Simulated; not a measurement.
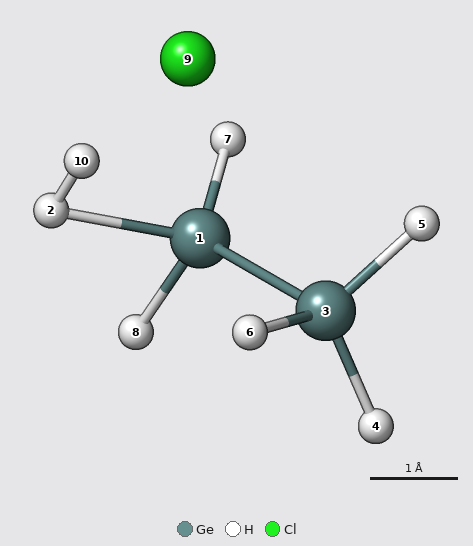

**Figure 1.** The input geometry (ball-and-stick view, seen at a tilt; atoms are numbered from 1 in the order of the input). Sticks mark near contacts. Bond lengths as drawn: Ge–Ge 2.45 Å, Ge–H 1.52 to 1.85 Å and H–H 0.83 Å.

# Molecular dynamics, with input and output: Ge$_{2}$H$_{7}$Cl (part 1 of 3)

The run: molecular dynamics of Ge$_{2}$H$_{7}$Cl. Method and program: RHF/def2-SVP.

It belongs to a series of runs on one base structure; here: dynamics from the highest image of the converged band. Figures and captions count atoms from 1; the log counts them from 0 in places.

### Input file
```yaml
crystal:
  periodic: [false, false, false]
  atoms:
    - { symbol: Ge, position_ang: [0.080511, 0.025, -0.058838] }
    - { symbol: H, position_ang: [0.002749, 0.253918, 1.778632] }
    - { symbol: Ge, position_ang: [2.388448, -0.089804, -0.874696] }
    - { symbol: H, position_ang: [2.517905, -1.41712, -1.644973] }
    - { symbol: H, position_ang: [2.630576, 1.088101, -1.803889] }
    - { symbol: H, position_ang: [3.299543, -0.120094, 0.345097] }
    - { symbol: H, position_ang: [-1.01565, 0.905841, -0.624767] }
    - { symbol: H, position_ang: [-0.551386, -1.333027, 0.325876] }
    - { symbol: Cl, position_ang: [1.197122, 2.51846, 0.819382] }
    - { symbol: H, position_ang: [0.369883, 0.978827, 1.629176] }
basis:
  gaussian: { orbitals: def2-SVP }
hamiltonian:
  xc: hf
md:
  timestep: 0.5
  n_steps: 200
  ensemble: nve
  temperature: 100.0
  initial_velocities: maxwell_boltzmann
  seed: 10038
```

Run on 2 threads of Intel Xeon (Granite Rapids), 32 GiB of memory available, shared host.

Launch command:
```bash
dft run input.yaml --threads 2 --pin off --max-ram 3072MiB --backend cpu --events-out ev --progress --plain --runs-dir out
```

### Log
```
Engine: dft, x86_64-unknown-linux-gnu
Functional definition: HF
  exchange = exact_x
  correlation = 0
1238 factors; integrals over basis functions are off by at most 5.8e-4 eV
mean field evaluation 1: about -125539.0165 eV, gradient 2.3e1 eV
mean field evaluation 2: about -125539.0188 eV, gradient 2.3e1 eV
mean field evaluation 4: about -125541.0446 eV, gradient 2.5e0 eV
mean field evaluation 8: about -125541.0693 eV, gradient 2.0e-4 eV
mean field -125541.06930295 eV, -4613.5492020905 hartree, gradient 1.6e-5 eV, S^2 0.000000; 0 other end points of the search recorded, 0 dependent functions left out
the calculation of the forces begins
reference -125541.06930295 eV, -4613.5492020905 hartree; 44, 44 occupied and 73, 73 virtual orbitals, 1238 factors
md step     0: t =     0.00 fs  T =   100.0 K  F+E_penalty+E_count = -125541.06930295 eV  E_kin = 0.103408 eV  conserved = -125540.96589495 eV  (29 SCF iters)
these checks for a lower state are left out or cut short: starts, cluster_reference, orbital_swaps, neighbouring_geometries, increment
1238 factors; integrals over basis functions are off by at most 5.9e-4 eV
mean field evaluation 16: about -125541.0672 eV, gradient 1.4e-4 eV
mean field -125541.06718432 eV, -4613.5491242321 hartree, gradient 4.4e-6 eV, S^2 0.000000; 0 other end points of the search recorded, 0 dependent functions left out
the calculation of the forces begins
reference -125541.06718432 eV, -4613.5491242321 hartree; 44, 44 occupied and 73, 73 virtual orbitals, 1238 factors
md step     1: t =     0.50 fs  T =    98.0 K  F+E_penalty+E_count = -125541.06718432 eV  E_kin = 0.101317 eV  conserved = -125540.96586776 eV  (27 SCF iters)
[... from here on the SCF iterations and repeated set-up lines of each step are left out, up to the last step ...]
md step     2: t =     1.00 fs  T =    92.5 K  F+E_penalty+E_count = -125541.06143177 eV  E_kin = 0.095638 eV  conserved = -125540.96579416 eV  (27 SCF iters)
md step     3: t =     1.50 fs  T =    84.6 K  F+E_penalty+E_count = -125541.05320571 eV  E_kin = 0.087512 eV  conserved = -125540.96569395 eV  (27 SCF iters)
md step     4: t =     2.00 fs  T =    75.9 K  F+E_penalty+E_count = -125541.04407629 eV  E_kin = 0.078479 eV  conserved = -125540.96559686 eV  (27 SCF iters)
md step     5: t =     2.50 fs  T =    67.7 K  F+E_penalty+E_count = -125541.03557076 eV  E_kin = 0.070042 eV  conserved = -125540.96552887 eV  (28 SCF iters)
md step     6: t =     3.00 fs  T =    61.2 K  F+E_penalty+E_count = -125541.02876632 eV  E_kin = 0.063264 eV  conserved = -125540.96550272 eV  (28 SCF iters)
md step     7: t =     3.50 fs  T =    56.6 K  F+E_penalty+E_count = -125541.02408981 eV  E_kin = 0.058576 eV  conserved = -125540.96551368 eV  (27 SCF iters)
md step     8: t =     4.00 fs  T =    54.0 K  F+E_penalty+E_count = -125541.02138093 eV  E_kin = 0.055835 eV  conserved = -125540.96554585 eV  (28 SCF iters)
md step     9: t =     4.50 fs  T =    52.7 K  F+E_penalty+E_count = -125541.02012966 eV  E_kin = 0.054547 eV  conserved = -125540.96558256 eV  (27 SCF iters)
md step    10: t =     5.00 fs  T =    52.3 K  F+E_penalty+E_count = -125541.01973457 eV  E_kin = 0.054121 eV  conserved = -125540.96561357 eV  (27 SCF iters)
md step    11: t =     5.50 fs  T =    52.3 K  F+E_penalty+E_count = -125541.01967013 eV  E_kin = 0.054034 eV  conserved = -125540.96563630 eV  (27 SCF iters)
md step    12: t =     6.00 fs  T =    52.1 K  F+E_penalty+E_count = -125541.01954053 eV  E_kin = 0.053888 eV  conserved = -125540.96565246 eV  (27 SCF iters)
md step    13: t =     6.50 fs  T =    51.6 K  F+E_penalty+E_count = -125541.01906306 eV  E_kin = 0.053399 eV  conserved = -125540.96566399 eV  (27 SCF iters)
md step    14: t =     7.00 fs  T =    50.6 K  F+E_penalty+E_count = -125541.01803958 eV  E_kin = 0.052368 eV  conserved = -125540.96567187 eV  (27 SCF iters)
md step    15: t =     7.50 fs  T =    49.0 K  F+E_penalty+E_count = -125541.01634714 eV  E_kin = 0.050673 eV  conserved = -125540.96567459 eV  (27 SCF iters)
md step    16: t =     8.00 fs  T =    46.7 K  F+E_penalty+E_count = -125541.01395685 eV  E_kin = 0.048287 eV  conserved = -125540.96566968 eV  (27 SCF iters)
md step    17: t =     8.50 fs  T =    43.8 K  F+E_penalty+E_count = -125541.01096306 eV  E_kin = 0.045307 eV  conserved = -125540.96565574 eV  (28 SCF iters)
md step    18: t =     9.00 fs  T =    40.6 K  F+E_penalty+E_count = -125541.00760024 eV  E_kin = 0.041967 eV  conserved = -125540.96563355 eV  (27 SCF iters)
md step    19: t =     9.50 fs  T =    37.4 K  F+E_penalty+E_count = -125541.00423085 eV  E_kin = 0.038625 eV  conserved = -125540.96560569 eV  (27 SCF iters)
md step    20: t =    10.00 fs  T =    34.5 K  F+E_penalty+E_count = -125541.00130272 eV  E_kin = 0.035726 eV  conserved = -125540.96557668 eV  (27 SCF iters)
md step    21: t =    10.50 fs  T =    32.6 K  F+E_penalty+E_count = -125540.99928231 eV  E_kin = 0.033732 eV  conserved = -125540.96555071 eV  (29 SCF iters)
md step    22: t =    11.00 fs  T =    32.0 K  F+E_penalty+E_count = -125540.99858509 eV  E_kin = 0.033053 eV  conserved = -125540.96553186 eV  (28 SCF iters)
md step    23: t =    11.50 fs  T =    32.9 K  F+E_penalty+E_count = -125540.99951335 eV  E_kin = 0.033990 eV  conserved = -125540.96552302 eV  (27 SCF iters)
md step    24: t =    12.00 fs  T =    35.5 K  F+E_penalty+E_count = -125541.00220909 eV  E_kin = 0.036683 eV  conserved = -125540.96552646 eV  (28 SCF iters)
md step    25: t =    12.50 fs  T =    39.7 K  F+E_penalty+E_count = -125541.00661590 eV  E_kin = 0.041072 eV  conserved = -125540.96554412 eV  (28 SCF iters)
md step    26: t =    13.00 fs  T =    45.3 K  F+E_penalty+E_count = -125541.01244851 eV  E_kin = 0.046872 eV  conserved = -125540.96557682 eV  (28 SCF iters)
md step    27: t =    13.50 fs  T =    51.8 K  F+E_penalty+E_count = -125541.01918369 eV  E_kin = 0.053562 eV  conserved = -125540.96562209 eV  (27 SCF iters)
md step    28: t =    14.00 fs  T =    58.4 K  F+E_penalty+E_count = -125541.02610297 eV  E_kin = 0.060431 eV  conserved = -125540.96567233 eV  (27 SCF iters)
md step    29: t =    14.50 fs  T =    64.5 K  F+E_penalty+E_count = -125541.03241029 eV  E_kin = 0.066695 eV  conserved = -125540.96571545 eV  (26 SCF iters)
md step    30: t =    15.00 fs  T =    69.3 K  F+E_penalty+E_count = -125541.03741398 eV  E_kin = 0.071675 eV  conserved = -125540.96573923 eV  (27 SCF iters)
md step    31: t =    15.50 fs  T =    72.5 K  F+E_penalty+E_count = -125541.04071780 eV  E_kin = 0.074983 eV  conserved = -125540.96573484 eV  (27 SCF iters)
md step    32: t =    16.00 fs  T =    74.1 K  F+E_penalty+E_count = -125541.04235590 eV  E_kin = 0.076655 eV  conserved = -125540.96570053 eV  (27 SCF iters)
md step    33: t =    16.50 fs  T =    74.6 K  F+E_penalty+E_count = -125541.04282266 eV  E_kin = 0.077181 eV  conserved = -125540.96564204 eV  (27 SCF iters)
md step    34: t =    17.00 fs  T =    74.9 K  F+E_penalty+E_count = -125541.04299240 eV  E_kin = 0.077424 eV  conserved = -125540.96556873 eV  (26 SCF iters)
md step    35: t =    17.50 fs  T =    75.9 K  F+E_penalty+E_count = -125541.04396821 eV  E_kin = 0.078476 eV  conserved = -125540.96549238 eV  (27 SCF iters)
md step    36: t =    18.00 fs  T =    78.8 K  F+E_penalty+E_count = -125541.04690394 eV  E_kin = 0.081481 eV  conserved = -125540.96542295 eV  (26 SCF iters)
md step    37: t =    18.50 fs  T =    84.6 K  F+E_penalty+E_count = -125541.05285045 eV  E_kin = 0.087484 eV  conserved = -125540.96536641 eV  (26 SCF iters)
md step    38: t =    19.00 fs  T =    94.1 K  F+E_penalty+E_count = -125541.06265828 eV  E_kin = 0.097334 eV  conserved = -125540.96532450 eV  (26 SCF iters)
md step    39: t =    19.50 fs  T =   108.0 K  F+E_penalty+E_count = -125541.07695106 eV  E_kin = 0.111657 eV  conserved = -125540.96529404 eV  (26 SCF iters)
md step    40: t =    20.00 fs  T =   126.6 K  F+E_penalty+E_count = -125541.09617571 eV  E_kin = 0.130909 eV  conserved = -125540.96526720 eV  (26 SCF iters)
md step    41: t =    20.50 fs  T =   150.4 K  F+E_penalty+E_count = -125541.12072592 eV  E_kin = 0.155493 eV  conserved = -125540.96523278 eV  (26 SCF iters)
md step    42: t =    21.00 fs  T =   179.8 K  F+E_penalty+E_count = -125541.15112688 eV  E_kin = 0.185951 eV  conserved = -125540.96517627 eV  (24 SCF iters)
md step    43: t =    21.50 fs  T =   215.8 K  F+E_penalty+E_count = -125541.18826828 eV  E_kin = 0.223184 eV  conserved = -125540.96508404 eV  (29 SCF iters)
md step    44: t =    22.00 fs  T =   259.8 K  F+E_penalty+E_count = -125541.23364430 eV  E_kin = 0.268700 eV  conserved = -125540.96494423 eV  (23 SCF iters)
md step    45: t =    22.50 fs  T =   314.1 K  F+E_penalty+E_count = -125541.28954785 eV  E_kin = 0.324788 eV  conserved = -125540.96475939 eV  (23 SCF iters)
md step    46: t =    23.00 fs  T =   381.5 K  F+E_penalty+E_count = -125541.35907538 eV  E_kin = 0.394512 eV  conserved = -125540.96456312 eV  (23 SCF iters)
md step    47: t =    23.50 fs  T =   465.4 K  F+E_penalty+E_count = -125541.44569029 eV  E_kin = 0.481239 eV  conserved = -125540.96445153 eV  (23 SCF iters)
md step    48: t =    24.00 fs  T =   567.9 K  F+E_penalty+E_count = -125541.55189131 eV  E_kin = 0.587261 eV  conserved = -125540.96463026 eV  (22 SCF iters)
md step    49: t =    24.50 fs  T =   687.5 K  F+E_penalty+E_count = -125541.67633871 eV  E_kin = 0.710880 eV  conserved = -125540.96545908 eV  (22 SCF iters)
md step    50: t =    25.00 fs  T =   813.8 K  F+E_penalty+E_count = -125541.80892222 eV  E_kin = 0.841512 eV  conserved = -125540.96741021 eV  (22 SCF iters)
md step    51: t =    25.50 fs  T =   922.4 K  F+E_penalty+E_count = -125541.92461197 eV  E_kin = 0.953831 eV  conserved = -125540.97078080 eV  (21 SCF iters)
md step    52: t =    26.00 fs  T =   972.7 K  F+E_penalty+E_count = -125541.98074217 eV  E_kin = 1.005802 eV  conserved = -125540.97494029 eV  (21 SCF iters)
md step    53: t =    26.50 fs  T =   920.0 K  F+E_penalty+E_count = -125541.92872342 eV  E_kin = 0.951383 eV  conserved = -125540.97733995 eV  (21 SCF iters)
md step    54: t =    27.00 fs  T =   753.1 K  F+E_penalty+E_count = -125541.75272309 eV  E_kin = 0.778770 eV  conserved = -125540.97395337 eV  (21 SCF iters)
md step    55: t =    27.50 fs  T =   540.9 K  F+E_penalty+E_count = -125541.52341772 eV  E_kin = 0.559332 eV  conserved = -125540.96408531 eV  (21 SCF iters)
md step    56: t =    28.00 fs  T =   425.6 K  F+E_penalty+E_count = -125541.39613857 eV  E_kin = 0.440083 eV  conserved = -125540.95605595 eV  (22 SCF iters)
md step    57: t =    28.50 fs  T =   511.6 K  F+E_penalty+E_count = -125541.48836547 eV  E_kin = 0.529025 eV  conserved = -125540.95934078 eV  (22 SCF iters)
md step    58: t =    29.00 fs  T =   757.2 K  F+E_penalty+E_count = -125541.75290620 eV  E_kin = 0.783050 eV  conserved = -125540.96985658 eV  (30 SCF iters)
md step    59: t =    29.50 fs  T =  1020.2 K  F+E_penalty+E_count = -125542.03180201 eV  E_kin = 1.054925 eV  conserved = -125540.97687665 eV  (30 SCF iters)
md step    60: t =    30.00 fs  T =  1188.2 K  F+E_penalty+E_count = -125542.20590494 eV  E_kin = 1.228667 eV  conserved = -125540.97723835 eV  (30 SCF iters)
md step    61: t =    30.50 fs  T =  1235.1 K  F+E_penalty+E_count = -125542.25126240 eV  E_kin = 1.277190 eV  conserved = -125540.97407241 eV  (30 SCF iters)
md step    62: t =    31.00 fs  T =  1191.1 K  F+E_penalty+E_count = -125542.20228101 eV  E_kin = 1.231730 eV  conserved = -125540.97055103 eV  (31 SCF iters)
md step    63: t =    31.50 fs  T =  1100.0 K  F+E_penalty+E_count = -125542.10540649 eV  E_kin = 1.137445 eV  conserved = -125540.96796179 eV  (32 SCF iters)
md step    64: t =    32.00 fs  T =   996.9 K  F+E_penalty+E_count = -125541.99723055 eV  E_kin = 1.030849 eV  conserved = -125540.96638171 eV  (33 SCF iters)
md step    65: t =    32.50 fs  T =   904.7 K  F+E_penalty+E_count = -125541.90102782 eV  E_kin = 0.935532 eV  conserved = -125540.96549592 eV  (35 SCF iters)
md step    66: t =    33.00 fs  T =   836.7 K  F+E_penalty+E_count = -125541.83024370 eV  E_kin = 0.865253 eV  conserved = -125540.96499022 eV  (35 SCF iters)
md step    67: t =    33.50 fs  T =   800.7 K  F+E_penalty+E_count = -125541.79268596 eV  E_kin = 0.828022 eV  conserved = -125540.96466437 eV  (35 SCF iters)
md step    68: t =    34.00 fs  T =   801.6 K  F+E_penalty+E_count = -125541.79333987 eV  E_kin = 0.828900 eV  conserved = -125540.96443961 eV  (35 SCF iters)
md step    69: t =    34.50 fs  T =   842.5 K  F+E_penalty+E_count = -125541.83550494 eV  E_kin = 0.871163 eV  conserved = -125540.96434203 eV  (34 SCF iters)
md step    70: t =    35.00 fs  T =   924.4 K  F+E_penalty+E_count = -125541.92040052 eV  E_kin = 0.955904 eV  conserved = -125540.96449603 eV  (24 SCF iters)
md step    71: t =    35.50 fs  T =  1044.6 K  F+E_penalty+E_count = -125542.04534263 eV  E_kin = 1.080219 eV  conserved = -125540.96512340 eV  (23 SCF iters)
md step    72: t =    36.00 fs  T =  1193.4 K  F+E_penalty+E_count = -125542.20056686 eV  E_kin = 1.234044 eV  conserved = -125540.96652289 eV  (22 SCF iters)
md step    73: t =    36.50 fs  T =  1350.1 K  F+E_penalty+E_count = -125542.36512426 eV  E_kin = 1.396144 eV  conserved = -125540.96898073 eV  (22 SCF iters)
md step    74: t =    37.00 fs  T =  1480.5 K  F+E_penalty+E_count = -125542.50346964 eV  E_kin = 1.530976 eV  conserved = -125540.97249380 eV  (22 SCF iters)
md step    75: t =    37.50 fs  T =  1538.6 K  F+E_penalty+E_count = -125542.56721040 eV  E_kin = 1.591044 eV  conserved = -125540.97616603 eV  (22 SCF iters)
md step    76: t =    38.00 fs  T =  1482.9 K  F+E_penalty+E_count = -125542.51087269 eV  E_kin = 1.533404 eV  conserved = -125540.97746874 eV  (22 SCF iters)
md step    77: t =    38.50 fs  T =  1312.6 K  F+E_penalty+E_count = -125542.33025632 eV  E_kin = 1.357317 eV  conserved = -125540.97293938 eV  (22 SCF iters)
md step    78: t =    39.00 fs  T =  1107.2 K  F+E_penalty+E_count = -125542.10778383 eV  E_kin = 1.144933 eV  conserved = -125540.96285062 eV  (22 SCF iters)
md step    79: t =    39.50 fs  T =  1007.5 K  F+E_penalty+E_count = -125541.99764232 eV  E_kin = 1.041885 eV  conserved = -125540.95575744 eV  (21 SCF iters)
md step    80: t =    40.00 fs  T =  1104.3 K  F+E_penalty+E_count = -125542.10192163 eV  E_kin = 1.141976 eV  conserved = -125540.95994549 eV  (21 SCF iters)
md step    81: t =    40.50 fs  T =  1344.0 K  F+E_penalty+E_count = -125542.36038641 eV  E_kin = 1.389787 eV  conserved = -125540.97059910 eV  (22 SCF iters)
md step    82: t =    41.00 fs  T =  1582.5 K  F+E_penalty+E_count = -125542.61396467 eV  E_kin = 1.636389 eV  conserved = -125540.97757546 eV  (22 SCF iters)
md step    83: t =    41.50 fs  T =  1709.9 K  F+E_penalty+E_count = -125542.74626104 eV  E_kin = 1.768177 eV  conserved = -125540.97808406 eV  (22 SCF iters)
md step    84: t =    42.00 fs  T =  1700.7 K  F+E_penalty+E_count = -125542.73369300 eV  E_kin = 1.758658 eV  conserved = -125540.97503547 eV  (22 SCF iters)
md step    85: t =    42.50 fs  T =  1585.6 K  F+E_penalty+E_count = -125542.61101881 eV  E_kin = 1.639661 eV  conserved = -125540.97135802 eV  (23 SCF iters)
md step    86: t =    43.00 fs  T =  1412.2 K  F+E_penalty+E_count = -125542.42860851 eV  E_kin = 1.460308 eV  conserved = -125540.96830031 eV  (23 SCF iters)
md step    87: t =    43.50 fs  T =  1223.7 K  F+E_penalty+E_count = -125542.23140080 eV  E_kin = 1.265361 eV  conserved = -125540.96603992 eV  (24 SCF iters)
md step    88: t =    44.00 fs  T =  1053.7 K  F+E_penalty+E_count = -125542.05405184 eV  E_kin = 1.089623 eV  conserved = -125540.96442891 eV  (34 SCF iters)
```

Cost: the run behind this (10 atoms in its input) took 4.8 min (wall time) on 2 threads of Intel Xeon 6975P-C (Granite Rapids). The machine was shared, so the time is rough. The program was a development build.
